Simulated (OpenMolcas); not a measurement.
**A workflow on PN (phosphorus nitride)**

Wanted: the energy (UHF/STO-3G), then the energy (CASSCF(4,4)/STO-3G), then a single-point energy (CASPT2(4,4)/STO-3G), then a single-point energy (SC-NEVPT2(4,4)/STO-3G), then a single-point energy (MRCI(4,4)/STO-3G) of PN (phosphorus nitride). 

The calculation is run with OpenMolcas 26.06.

2 further runs of the same task are left out: 1 for a known fault of the program, 1 that didn't finish.

## 1. The molecule

PN has 2 atoms, charge 0, and is taken as a singlet. As SMILES, `N#P`. The N1–P2 distance was set to 1.864 Å, away from the relaxed value.

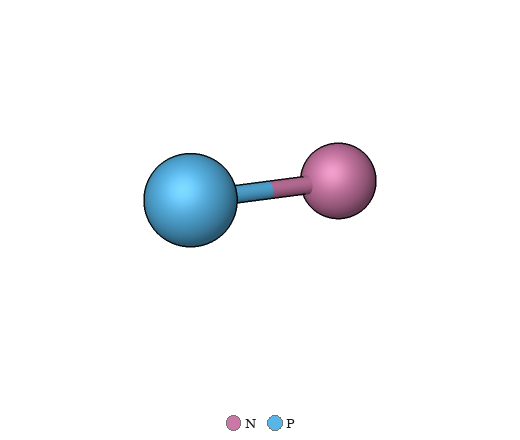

Viewed from a chosen angle; nitrogen pink, phosphorus blue.

## 2. The energy at UHF/STO-3G (run 1)

Contents of step1.input:

```
* NP Hartree-Fock
>>> EXPORT MOLCAS_PRINT=2
&gateway
baslib = $CurrDir
coord
2
angstrom
N        0.000000       0.000000      -0.372734
P        0.000000       0.000000       1.490866
basis = STO-3G
group = NoSym
&seward
&scf
uhf
scramble = 0.25
prorbitals = 1 1
```

The basis set STO-3G is read from a file made from the Basis Set Exchange's data (not shown).

Launch:

```
$ export MOLCAS_MEM=1860
$ pymolcas step1.input > step1.log
```

What it wrote, shortened:

```text
--- Start Module: gateway ---
[...]
--- Stop Module: gateway /rc=_RC_ALL_IS_WELL_ ---
--- Start Module: seward ---
[...]
      Basis functions           14
--- Stop Module: seward /rc=_RC_ALL_IS_WELL_ ---
--- Start Module: scf ---
[...]
       Convergence after  58 Iterations
[...]
::    Total SCF energy                               -390.5469716724
[...]
      Total spin, S                                     0.8839489981
[...]
      Total electronic charge=   22.000000
      Total            charge=   -0.000000
[...]
      Dipole Moment (debye):
      Origin of the operator (angstrom)=    0.0000    0.0000    0.9107
                   X=  3.5864E-06               Y=  6.2333E-06               Z=  1.3967E+00           Total=  1.3967E+00
      Quadrupole Moment (debye*angstrom):
[...]
--- Stop Module: scf /rc=_RC_ALL_IS_WELL_ ---
[...]
```

Wall time 2.6 s (1 thread of Arm Neoverse V1, shared host); peak memory 0.37 GiB.

## 3. The energy at CASSCF(4,4)/STO-3G (run 2)

Contents of step2.input:

```
* NP CASSCF

&gateway
  baslib = $CurrDir
  coord
  2
  angstrom
  N        0.000000       0.000000      -0.372734
  P        0.000000       0.000000       1.490866
  basis = STO-3G
  group = NoSym

&seward

&rasscf
  fileorb = $CurrDir/step1.UnaOrb
  spin = 1
  nactel = 4 0 0
  inactive = 9
  ras2 = 4
  orblisting = Nothing
  orbappear = Compact
```

The basis set STO-3G is read from a file made from the Basis Set Exchange's data (not shown).

Launch:

```
$ export MOLCAS_MEM=1860
$ pymolcas step2.input > step2.log
```

What it wrote, shortened:

```text
--- Start Module: gateway ---
[...]
--- Stop Module: gateway /rc=_RC_ALL_IS_WELL_ ---
--- Start Module: seward ---
[...]
      Basis functions           14
--- Stop Module: seward /rc=_RC_ALL_IS_WELL_ ---
--- Start Module: rasscf ---
[...]
      Number of active orbitals                  4
[...]
      Spin quantum number                      0.0
[...]
      Active orbitals                            4
[...]
      Number of CSFs                            20
[...]
      Number of root(s) required                 1
[...]
      Convergence after  6 iterations
[...]
      printout of CI-coefficients larger than  0.05 for root  1
      energy=    -390.641044
      conf/sym  1111     Coeff  Weight
             1  2200  -0.79959 0.63934
             6  2020   0.33197 0.11020
            10  udud  -0.29864 0.08918
            14  0202   0.33197 0.11020
            20  0022  -0.21881 0.04788
      Natural orbitals and occupation numbers for root  1
      sym 1:   1.591461   1.591461   0.408539   0.408539
      ************************************************************************************************************************
      *                                                    Final results                                                     *
[...]
::    RASSCF root number  1 Total energy:   -390.64104415
[...]
      Total electronic charge=   22.000000
      Total            charge=   -0.000000
[...]
      Dipole Moment (debye):
      Origin of the operator (angstrom)=    0.0000    0.0000    0.9107
                   X= -2.7940E-05               Y=  1.1537E-05               Z=  1.4646E+00           Total=  1.4646E+00
      Quadrupole Moment (debye*angstrom):
[...]
--- Stop Module: rasscf /rc=_RC_ALL_IS_WELL_ ---
[...]
```

Wall time 1.6 s (1 thread of Arm Neoverse V1, shared host); peak memory 0.37 GiB.

## 4. The energy at CASPT2(4,4)/STO-3G (run 3)

Contents of step3.input:

```
&gateway
baslib=$CurrDir
coord
2
angstrom
N        0.000000       0.000000      -0.372734
P        0.000000       0.000000       1.490866
basis=STO-3G
group=NoSym
&seward
&rasscf
fileorb=$CurrDir/step2.RasOrb
spin=1
nactel=4 0 0
inactive=9
ras2=4
orblisting=Nothing
orbappear=Compact
&caspt2
imaginary=0.1
frozen=6
```

The basis set STO-3G is read from a file made from the Basis Set Exchange's data (not shown).

Launch:

```
$ export MOLCAS_MEM=1860
$ pymolcas step3.input > step3.log
```

What it wrote:

```text
--- Start Module: gateway ---

                                              &GATEWAY

                       available to each process: 1.9 GB of memory, 1 thread

 Basis Set     1 Label: N.STO-3G
 Basis set is read from library:.
 basistype.tbl is not found

 Basis Set     2 Label: P.STO-3G
 Basis set is read from library:.
 basistype.tbl is not found

++    Symmetry information:
      ---------------------

                    Character Table for C1

                             E
                    a        1  x, y, xy, Rz, z, xz, Ry, yz, Rx, I
--

++    Basis set information:
      ----------------------

      Basis set label: N.STO-3G.........

      Electronic valence basis set:
      ------------------
      Associated Effective Charge   7.000000 au
      Associated Actual Charge      7.000000 au
      Nuclear Model: Point charge

      Shell  nPrim  nBasis  Cartesian Spherical Contaminant
         s       6       2        X
         p       3       1        X

      Basis set label: P.STO-3G.........

      Electronic valence basis set:
      ------------------
      Associated Effective Charge  15.000000 au
      Associated Actual Charge     15.000000 au
      Nuclear Model: Point charge

      Shell  nPrim  nBasis  Cartesian Spherical Contaminant
         s       9       3        X
         p       6       2        X
--

++    Molecular structure info:
      -------------------------

                    ************************************************
                    **** Cartesian Coordinates / bohr, angstrom ****
                    ************************************************

     Center  Label                x              y              z                     x              y              z
        1      N1               0.000000       0.000000      -0.704365              0.000000       0.000000      -0.372734
        2      P2               0.000000       0.000000       2.817328              0.000000       0.000000       1.490866
--

            Nuclear Potential Energy             29.81520021 au

--- Stop Module: gateway /rc=_RC_ALL_IS_WELL_ ---

--- Start Module: seward ---

                                              &SEWARD

                       available to each process: 1.9 GB of memory, 1 thread

               SEWARD will generate:
                  Multipole Moment integrals up to order  2
                  Kinetic Energy integrals
                  Nuclear Attraction integrals (point charge)
                  One-Electron Hamiltonian integrals
                  Velocity integrals
                  Orbital angular momentum around (  0.0000   0.0000   1.7209 )
                  Velocity quadrupole around (  0.0000   0.0000   1.7209 )
                  Two-Electron Repulsion integrals

                   Integrals are discarded if absolute value <: 1.00E-14
                   Integral cutoff threshold is set to       <: 1.00E-16

            Nuclear Potential Energy             29.81520021 au

      Basis set specifications :
      Symmetry species         a
      Basis functions           14

--- Stop Module: seward /rc=_RC_ALL_IS_WELL_ ---

--- Start Module: rasscf ---

                                              &RASSCF

                       available to each process: 1.9 GB of memory, 1 thread

      Header of the ONEINT file:
      --------------------------

      OrdInt status: non-squared

      Cartesian coordinates in angstrom:
      -----------------------------------------------------
      No.  Label        X            Y            Z
      -----------------------------------------------------
       1   N1         0.00000000   0.00000000  -0.37273400
       2   P2         0.00000000   0.00000000   1.49086600
      -----------------------------------------------------
      Nuclear repulsion energy =   29.81520021

++    Wave function specifications:
      -----------------------------

      Number of closed shell electrons          18
      Number of electrons in active shells       4
      Max number of holes in RAS1 space          0
      Max nr of electrons in RAS3 space          0
      Number of inactive orbitals                9
      Number of active orbitals                  4
      Number of secondary orbitals               1
      Spin quantum number                      0.0
      State symmetry                             1
--

++    Orbital specifications:
      -----------------------

      Symmetry species                           1
                                                 a
      Frozen orbitals                            0
      Inactive orbitals                          9
      Active orbitals                            4
      RAS1 orbitals                              0
      RAS2 orbitals                              4
      RAS3 orbitals                              0
      Secondary orbitals                         1
      Deleted orbitals                           0
      Number of basis functions                 14
--

++    CI expansion specifications:
      ----------------------------

      Number of CSFs                            20
      Number of spin combinations               21
      Number of determinants                    36
      Number of root(s) required                 1
      Root chosen for geometry opt.              1
      CI root used                               1

      highest root included in the CI            1
      max. size of the explicit Hamiltonian     20
--

++    Optimization specifications:
      ----------------------------

      RASSCF algorithm: Conventional
      Maximum number of macro iterations       200
      Maximum number of SX iterations          100
      Threshold for RASSCF energy            1.000E-08
      Threshold for max MO rotation          1.000E-01
      Threshold for max BLB element          1.000E-04
      Level shift parameter                  5.000E-01
      Make Quasi-Newton update
--

      The MO-coefficients are taken from the file:
      step2.RasOrb
      Title: RASSCF average (pseudo-natural) orbitals

      Total molecular charge    0.00

      ************************************************************************************************************************
      *                                            Wave function control section                                             *
      ************************************************************************************************************************

                                         RASSCF iterations: Energy and convergence statistics
                                         ----------------------------------------------------

          iter iter root      energy       change     param      element    value   shift minimum  type update hh:mm:ss
 Nr of preliminary CI iterations:   1
        1   1    2    1  -390.64104415    0.00E+00  -6.01E-06    9  14 1 -8.96E-06   0.20   0.00    SX    NO    0:00:00
        2   1    2    1  -390.64104415   -1.11E-10  -4.91E-06    9  14 1 -2.26E-06   0.20   0.00    SX    NO    0:00:00
        3   1    2    1  -390.64104415   -3.84E-11  -4.01E-06    9  14 1 -2.40E-06   0.20   0.00    SX    NO    0:00:00
        4   1    2    1  -390.64104415   -2.64E-11  -3.28E-06    9  10 1  1.09E-06   0.20   0.00    SX    NO    0:00:00
      Convergence after  4 iterations
        5   1    2    1  -390.64104415   -1.44E-11  -3.28E-06    9  10 1  8.90E-07   0.20   0.00    SX    NO    0:00:00

      ************************************************************************************************************************
                                                      Wave function printout:
                       occupation of active orbitals, and spin coupling of open shells (u,d: Spin up or down)
      ************************************************************************************************************************

      Note: transformation to natural orbitals
      has been made, which may change the order of the CSFs.

      printout of CI-coefficients larger than  0.05 for root  1
      energy=    -390.641044
      conf/sym  1111     Coeff  Weight
             1  2200  -0.79959 0.63934
             6  2020   0.33197 0.11020
            10  udud  -0.29864 0.08918
            14  0202   0.33197 0.11020
            20  0022  -0.21881 0.04788

      Natural orbitals and occupation numbers for root  1
      sym 1:   1.591461   1.591461   0.408539   0.408539

      ************************************************************************************************************************
      *                                                    Final results                                                     *
      ************************************************************************************************************************

++    Final optimization conditions:
      ------------------------------

      Average CI energy                            -390.64104415
      RASSCF energy for state  1                   -390.64104415
      Super-CI energy                                -0.00000000
      RASSCF energy change                           -0.00000000
      Max change in MO coefficients              -2.687E-06
      Max non-diagonal density matrix element    -3.277E-06
      Maximum BLB matrix element                  8.905E-07
      (orbital pair   9,  10 in symmetry   1)
      Norm of electronic gradient            1.764E-06
--

      Final state energy(ies):
      ------------------------

::    RASSCF root number  1 Total energy:   -390.64104415
      Von Neumann Entropy (Root   1) =  1.46077

      Mulliken population analysis for root number:  1
      -----------------------------------------------

++    Molecular charges:
      ------------------

      Mulliken charges per centre
      ---------------------------

                N1      P2
      Total    7.2371 14.7629

      N-E     -0.2371  0.2371

      Total electronic charge=   22.000000

      Total            charge=   -0.000000
--

      Expectation values of various properties for root number:  1
      -----------------------------------------------------------

++    Molecular properties:
      ---------------------

      Charge (e):
                      =   -0.0000
      Dipole Moment (debye):
      Origin of the operator (angstrom)=    0.0000    0.0000    0.9107
                   X= -1.2379E-05               Y=  4.5549E-06               Z=  1.4645E+00           Total=  1.4645E+00
      Quadrupole Moment (debye*angstrom):
      Origin of the operator (angstrom)=    0.0000    0.0000    0.9107
                  XX= -1.4622E+01              XY=  2.9728E-12              XZ=  2.0752E-05              YY= -1.4622E+01
                  YZ= -7.5044E-06              ZZ= -1.8699E+01
      In traceless form (debye*angstrom)
                  XX=  2.0388E+00              XY=  4.4592E-12              XZ=  3.1129E-05              YY=  2.0388E+00
                  YZ= -1.1257E-05              ZZ= -4.0775E+00
--

      Average orbitals are written to the RASORB file
      Natural orbitals for root   1 are written to the RASORB.1 file
      Spin density orbitals for root   1 are written to the SPDORB.1 file

--- Stop Module: rasscf /rc=_RC_ALL_IS_WELL_ ---

--- Start Module: caspt2 ---

                                              &CASPT2

                       available to each process: 1.9 GB of memory, 1 thread

 ###############################################################################
 ###    WARNING: User changed nr of frozen orbitals.                         ###
 ###############################################################################

++    Wave function specifications:
      -----------------------------

      Number of closed shell electrons           6
      Number of electrons in active shells       4
      Max number of holes in RAS1 space          0
      Max number of electrons in RAS3 space      0
      Number of inactive orbitals                3
      Number of active orbitals                  4
      Number of secondary orbitals               1
      Spin quantum number                      0.0
      State symmetry                             1
      Number of CSFs                            20
      Number of CASSCF root(s) available         1
      CASPT2 state passed to geometry opt.       1
      A file JOBMIX will be created
      This is a CASSCF or RASSCF reference function
--

++    Orbital specifications:
      -----------------------

      Symmetry species                           1
                                                 a
      Frozen orbitals                            6
      Inactive orbitals                          3
      Active orbitals                            4
      Secondary orbitals                         1
      Deleted orbitals                           0
      Number of basis functions                 14
--

++    CASPT2 specifications:
      ----------------------

      Type of calculation                        SS-CASPT2
      Fock operator                              state-specific
      IPEA shift                                 0.25
      Real shift                                 0.00
      Imaginary shift                            0.10
      The input orbitals will be transformed to quasi-canonical
--

--------------------------------------------------------------------------------
 Estimated memory requirements:
  POLY3 :                   250840
  RHS:                      252592
  SIGMA :                   250768
  PRPCTL:                        0
 Available workspace:    232490338

++ CASPT2 computation for group   1

********************************************************************************
 Multi-State initialization phase begins for group   1
--------------------------------------------------------------------------------
********************************************************************************
 Compute H0 matrices for state    1
--------------------------------------------------------------------------------
--------------------------------------------------------------------------------
 H0 matrices have been computed.

********************************************************************************
  CASPT2 EQUATION SOLUTION
--------------------------------------------------------------------------------
 Invalid disk address                    -8
 I/O error in DaFile_checkarg
 Unit =                    45

--- Stop Module: caspt2 /rc=-6 ---

.########################.
.# Non-zero return code #.
.########################.

    Timing: Wall=1.40 User=1.05 System=0.34
```

Run time: 1.6 s. Hardware: 1 thread of Arm Neoverse V1, shared host; peak memory 0.37 GiB.

The job broke off with an error.

(Part 1 of 2 ends here.)
